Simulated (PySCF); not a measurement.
**What a change does: single-point calculation on HS**

System: HS, charge −1, SMILES [SH-].
Method of the first run: RKS PBE-D4/def2-TZVPPD (PySCF 2.14.0).

The geometry comes from this level: PBE0-D4/def2-TZVPPD. Text and figures count atoms from 1; the logs count them from 0 in places.

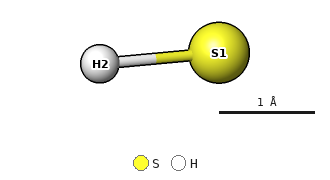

Fig. 1: The structure as given in the input (ball-and-stick view, seen at a tilt; atoms are numbered from 1 in the order of the input).

Input file, the first run:
```python
import json, numpy as np
from pyscf import gto, scf, dft, mp, cc, lib
mol = gto.M(atom="""
S      0.000000    -0.000000    -0.004246
H     -0.000000     0.000000     1.341088
""", basis='def2-TZVPPD', charge=-1, spin=0, verbose=3, max_memory=4000)
def mean_field(mol):
    mf = dft.RKS(mol, xc='pbe')
    mf.grids.level = 3
    mf.disp = "d4"
    mf.conv_tol = 1e-10; mf.chkfile = None; mf.max_cycle = 100
    return mf
last = {}
def solved(mol):
    mf = mean_field(mol); mf.kernel(last.get('dm'))
    if not mf.converged: mf = mf.newton().run(mf.mo_coeff, mf.mo_occ).undo_soscf()
    assert mf.converged
    last['dm'] = mf.make_rdm1()
    return mf
out = {}
def energy(mol, gradient=False):
    mf = out['mf'] = solved(mol)
    e = mf.e_tot
    out.update(e=e, ref=mf.e_tot)
    if not gradient: return e
    return e, mf.nuc_grad_method().kernel()
print('Total energy: %.8f Eh' % energy(mol))
mf = out.pop('mf')
out['dipole'] = mf.dip_moment(unit='Debye').tolist()
out['x'] = mol.atom_coords(unit='angstrom').tolist()
json.dump(out, open('result.json', 'w'))
```

Launched with:
```bash
OMP_NUM_THREADS=2 python input.py
```

Hardware: 2 threads of Arm Neoverse V1, 24 GiB of memory available, shared host.

Output (the first run):
```
converged SCF energy = -398.665457773766
Total energy: -398.66545777 Eh
WARN: System has nonzero charge -1; the dipole moment is origin-dependent.
Location of origin: [0. 0. 0.]
Dipole moment(X, Y, Z, Debye):  0.00000,  0.00000,  0.14830
```

The input of the second run differs as follows (lines with − go, lines with + come):
```diff
-    mf = dft.RKS(mol, xc='pbe')
-    mf.grids.level = 3
+    mf = dft.RKS(mol, xc='r2scan')
+    mf.grids.level = 4
```

How does the second run compare with the first run?

The total energies belong to different methods, so their difference says nothing on which is more stable or more accurate. The functional changes from PBE to r2SCAN.

Output (the second run):
```
converged SCF energy = -398.808307358973
Total energy: -398.80830736 Eh
WARN: System has nonzero charge -1; the dipole moment is origin-dependent.
Location of origin: [0. 0. 0.]
Dipole moment(X, Y, Z, Debye): -0.00000, -0.00000,  0.20051
```

The two runs side by side:

| quantity | the first run | the second run |
| --- | --- | --- |
| outcome | converged | converged |
| total energy (hartree) | −398.665458 | −398.808307 |
| wall time (shared host) | 1.3 s | 2.4 s |
